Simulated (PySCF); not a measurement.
**C$_{5}$H$_{12}$Si (SMILES C/C=C\C[SiH2]C): density, localisation and related maps**

Input file:

```
{"job": {"kind": "nmr", "xc": "PBE0", "basis": "pcSseg-1"}, "charge": 0, "multiplicity": 1}
C     -1.870049    -1.079512    -0.564939
C     -1.834430     0.099082     0.353749
C     -0.980264     1.112692     0.322121
C      0.158084     1.307194    -0.619153
Si     1.812403     0.739163     0.159251
C      1.734580    -1.119622     0.529270
H     -2.835981    -1.132842    -1.068682
H     -1.087703    -1.036044    -1.316312
H     -1.747808    -2.000366     0.006268
H     -2.608743     0.095355     1.111500
H     -1.076954     1.889946     1.070175
H     -0.009654     0.768651    -1.551094
H      0.234175     2.365736    -0.869972
H      2.894350     1.022591    -0.794754
H      2.052147     1.491286     1.397726
H      2.632545    -1.454095     1.039933
H      1.639237    -1.705970    -0.380672
H      0.885305    -1.356928     1.163928
```

Run with:

```sh
OMP_NUM_THREADS=1 python probes_run.py task.json out
```

Geometry: GFN2-xTB.

Computed with PBE0/pcSseg-1, SCF density, gas phase, non-relativistic (PySCF).

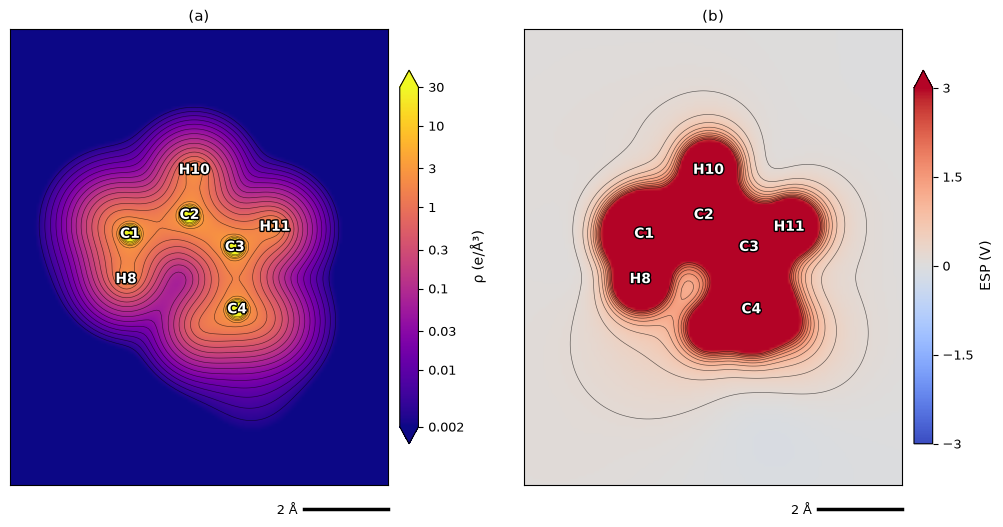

Figure 1. (a) total electron density; (b) electrostatic potential on the plane of atoms C1, C2 and C3.

> What do the fields say about this system?

The section cuts through C and H sites. C–C (1.33 Å): ρ at the midpoint is about 2.3 e/Å³. C–H (1.08 Å): ρ is about 2 e/Å³ halfway. C–C (1.49 Å): ρ is about 1.7 e/Å³ halfway. The potential has no marked negative region in this plane.

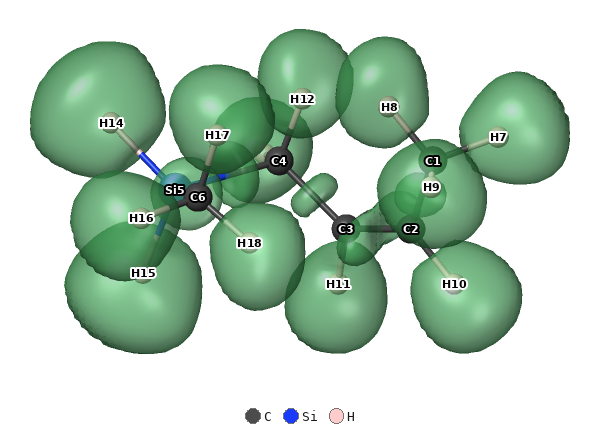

Figure 2. Isosurface of the electron localisation function at 0.85 (green), seen from one side. Core shells and regions of very low density are left out.

> Describe the localisation domains.

The ELF exceeds this value in three regions between bonded C–C atoms (shared pairs), two regions between bonded C–Si atoms (shared pairs) and twelve regions around hydrogen nuclei. Profiles from the grid: C–C (1.33 Å): the ELF peaks at about 0.90 between the atoms: a short, multiple covalent bond. C–Si (1.90 Å): the ELF peaks at about 0.95 between the atoms, as expected for a shared electron pair.

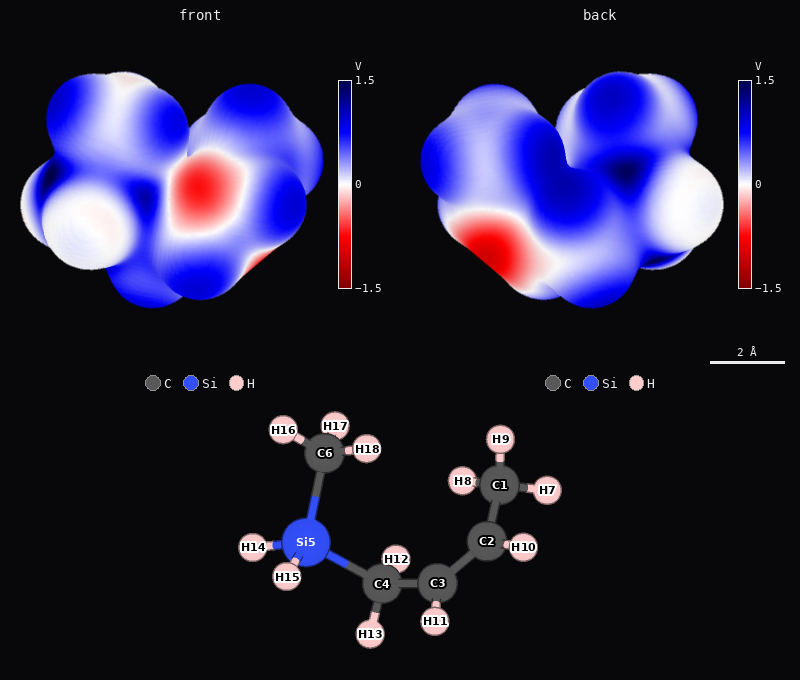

Figure 3. The molecular electrostatic potential painted on the density surface at 0.004 e/bohr³, seen from the front and from behind; red is negative and blue positive. The bare structure is drawn below in the same view.

> Describe the electrostatic potential map.

The most negative region (about −0.9 V, or −21 kcal/mol for a unit charge) lies over the π face of C2 and C3, the most positive (about +1.4 V, or +32 kcal/mol for a unit charge) over Si5.

> What dipole moment does the calculation give?

Its dipole moment is 0.59 D.

Timing: the PBE0/pcSseg-1 NMR shielding run behind this (18 atoms in its input) took 29 s on one thread of Arm Neoverse V1, with a peak memory of 0.76 GiB. The host was shared with other jobs.
